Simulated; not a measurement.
# ZrPbO3 (model cell, started as cubic perovskite with Zr in the octahedra), mode at Γ of 58.4i cm⁻¹, pattern of space group no. 46: energy from the parent against largest atomic shift, fitted and tested on a withheld row

System: ZrPbO3 (model cell, started as cubic perovskite with Zr in the octahedra), mode at Γ of 58.4i cm⁻¹, pattern of space group no. 46, 2 Pb, 2 Zr and 6 O in the cell. Cell as run: a = 5.808, b = 5.808, c = 5.808 Å, angles 119.8, 90.8, 119.3°, 10 atoms. From the study “What ZrPbO3 in Imma, a phase reached by a soft mode distorts into”.

Method: DFT PBEsol, scalar-relativistic, plane waves, PAW; PAW set soft_1. Settings shared by all rows: cutoff 420 eV. Each path keeps the symmetry of its pattern, so a lower phase may lie along a pattern not tried. Spin-orbit coupling is left out, which can matter for the heavy elements here. The starting cell was built on a prototype and not taken from a measurement, so the phase need not exist.

Results; the value marked ? is withheld:

```tsv
largest atomic shift (Å)	energy from the parent (meV/atom)
0	0.000
0.04	-0.093
0.08	-0.361
0.14	-0.999
0.22	-1.883
0.32	?
0.45	6.530
```

**Question.** Choose a law, fit it, and give the withheld energy from the parent (largest atomic shift = 0.32 Å).

**Law.** Measured from the parent, where it is zero, the energy is expanded in even powers of the amplitude, as for a mode whose two signs are alike. In symbols, E = c2 u² + c4 u⁴ + c6 u⁶, with energy from the parent in meV/atom.

**Fit.** Least squares on 5 rows gives c2 = -58.9637, c4 = 403.138 and c6 = 233.506.

```tsv
largest atomic shift (Å)	computed	fit	computed − fit
0.04	-0.093	-0.0933	0.0003
0.08	-0.361	-0.3608	-0.0002
0.14	-0.999	-0.9991	0.0001
0.22	-1.883	-1.8830	0.0000
0.45	6.530	6.5300	0.0000
```

The quadratic term is negative, so the parent is unstable along this mode; the fit's minimum lies at u = 0.263 Å, 2.07 meV/atom down.

**Prediction.** At largest atomic shift = 0.32 Å the law predicts -1.5599 meV/atom. The computed value is -1.567 meV/atom, 0.0071 below the prediction (0.5 % of it). The row lies between fitted rows, so this is an interpolation. The miss is 42 times the rms residual of the fit, 0.0002.

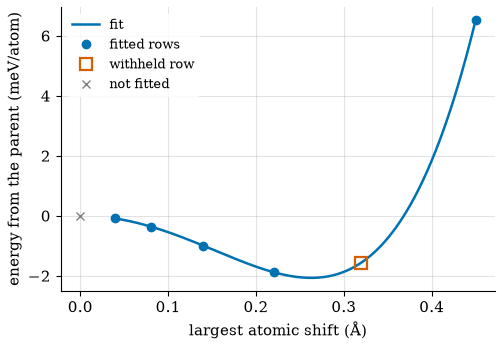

The rows, the fitted law and the withheld row.

Wall times in the study that this comes from, which may hold more runs than are used here (PBEsol, ZrPbO3, cutoff 420 eV), all on 8 threads of Arm Neoverse V2, shared host:

| run | atoms | k-mesh | q-mesh | runs | wall time |
| --- | --- | --- | --- | --- | --- |
| SCF | 5 | 4×4×4 | – | 1 | 0.46 s |
| cell relaxation | 5 | 8×8×8 | – | 2 | 1.6 to 2.9 s each |
| DFPT phonons | 5 | 8×8×8 | – | 1 | 34 s |
| cell relaxation | 5 | 12×12×12 | – | 1 | 2.9 s |
| DFPT phonons | 5 | 12×12×12 | – | 1 | 92 s |
| DFPT phonons | 5 | 12×12×12 | 2×2×2 | 1 | 2.7 min |
| SCF | 10 | 8×8×8 | – | 31 | 1.6 to 8.5 s each |
| cell relaxation | 10 | 8×8×8 | – | 5 | 7.5 to 52 s each |
| DFPT phonons | 10 | 8×8×8 | – | 2 | 6.4 to 9.4 min each |
| cell relaxation | 10 | 6×6×6 | – | 1 | 4 s |
| DFPT phonons | 10 | 6×6×6 | – | 1 | 2.4 min |
| SCF | 10 | 8×6×6 | – | 8 | 2.6 to 3.8 s each |
| cell relaxation | 10 | 8×6×6 | – | 1 | 23 s |
| cell relaxation | 10 | 6×6×8 | – | 1 | 6.5 s |

[Logs are printed without paths, hosts, clocks, repeated set-up lines and the standing remarks that a program may print on its own settings, such as how far it seeks lower states.]

[Hosts, paths, dates, database ids (printed as entryN), source tags and the programs' standing remarks are cut or masked in the printed files.]
